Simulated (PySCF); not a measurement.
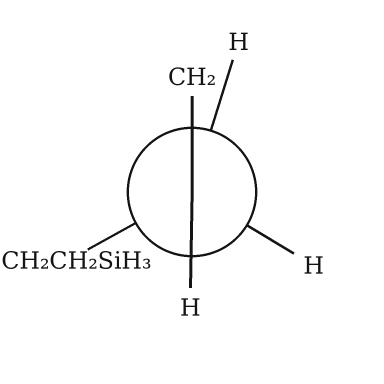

A Newman projection along the C–C bond, carbon in front; angles are drawn as computed, but eclipsed bonds slightly apart. The computed structure is the end point of a GFN2-xTB optimisation. No frequency run is at hand to confirm it as a minimum.

Question: Which molecule is it?

Answer: C5H12Si, C=CCCC[SiH3]

Question: What is the torsion angle from the front CH2 to the back CH2CH2SiH3? The sign is positive where the front bond must turn clockwise to cover the back bond.

Answer: −119°, anticlinal.

Cost: the TDDFT CAM-B3LYP/def2-SVPD run behind this (18 atoms in its input) took 95 s of wall time on one thread of Arm Neoverse N1, with a peak memory of 1 GiB. The host was shared, so the time is rough.
